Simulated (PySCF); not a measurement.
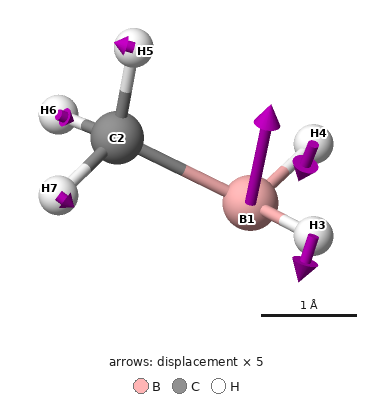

This is a relaxation of CH$_{5}$B. The starting structure is drawn; purple arrows show the displacements, magnified 5 times. The two geometries are superimposed by the best rigid fit.

The picture is a ball-and-stick view, seen from a free direction.

It is one of the separated reactants of a reaction.

Computed with RKS PBE0-D4/def2-TZVP, density fitting in PySCF. 

Atoms of which element are displaced furthest, and by how much?

Boron: up to 0.24 Å, against 0.11 Å for hydrogen.

What did the optimiser do to the structure, and how much energy did it gain?

After 9 geometry steps the energy has fallen by 59.7 kJ/mol. The largest move after the best rigid fit is that of B1, 0.24 Å. Largest moves by element: B 0.24 Å, H 0.11 Å, C 0.01 Å. Some distances before and after: B1–C2 1.606 → 1.548 Å, B1–H3 1.218 → 1.199 Å, C2–H5 1.094 → 1.105 Å, C2–H6 1.098 → 1.091 Å. Bond angles that change, for instance: B1–C2–H5 110.0° → 103.3°, C2–B1–H3 114.5° → 120.9°, C2–B1–H4 114.5° → 120.9°. Cost: 56 s on 4 threads of Intel Xeon @ 2.50GHz (shared host).
